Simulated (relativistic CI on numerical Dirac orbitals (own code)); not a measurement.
## Co⁴⁺: relativistic CI calculation

- system: Co⁴⁺.
- method: Dirac-Coulomb-Breit CI, KLI orbitals optimised for each configuration, model QED (radiative potential, 1s self-energy scaled to tabulated hydrogen-like ionisation energies), valence Slater integrals scaled by 0.8, multiplet model of photoemission in the sudden approximation in a parametric crystal field (relativistic CI on numerical Dirac orbitals, in-house)

**Input file**
```
atom Co  Z=27  charge=4  electrons=23
nucleus A=59  rms_radius_fm=3.7875
hamiltonian dirac-coulomb  breit=on  qed=on  c_scale=1
orbitals kli  potential=per-configuration
slater_scale 0.8
correlation none
mixing on
configurations
  [Ar] 3d5
  [He] 2s2 2p5 3s2 3p6 3d5
end
photoemission 2p T=300 lorentz=0.5 gauss=0.6
crystal_field Oh 10Dq=49000
```

The program writes its results to a structured record and prints no log; tables and figures of this report are taken from that record.

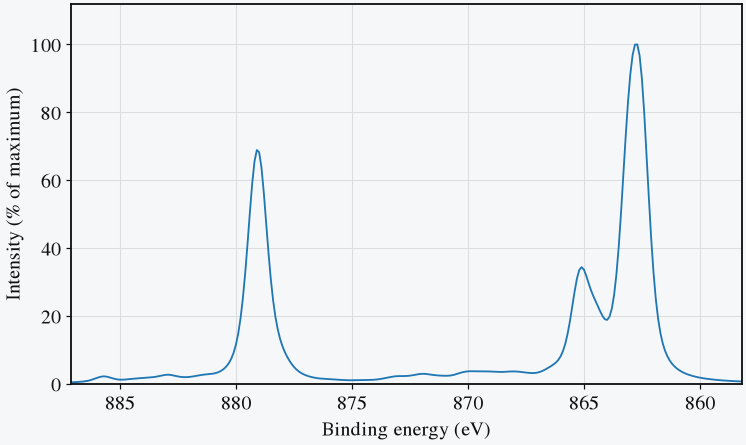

**Figure 1.** 2p photoemission of Co⁴⁺ (cobalt, Z = 27), [Ar] 3d⁵, in a field of Oh symmetry with 10Dq = 49,000 cm⁻¹. Multiplet model: relativistic Dirac–Coulomb–Breit theory, one configuration a step, Slater integrals scaled by 0.8, 300 K, Voigt broadening (Lorentzian 0.5 eV, Gaussian 0.6 eV full widths), computed with a radial Dirac CI code. The main maxima lie at 862.7 eV (100), 865.1 eV (34) and 879.1 eV (69), heights in % of the largest; the centroid is at 868.9 eV. The ground state has S = 0.50.

**Results in brief**

| quantity | value |
| --- | --- |
| outcome | converged |
| hardware | 1 CPU thread, shared host |
| CPU time | 2.1 s |

**Notes**

Limits: free-ion energies without screening by ligands, so binding energies differ from solids by tens of eV.
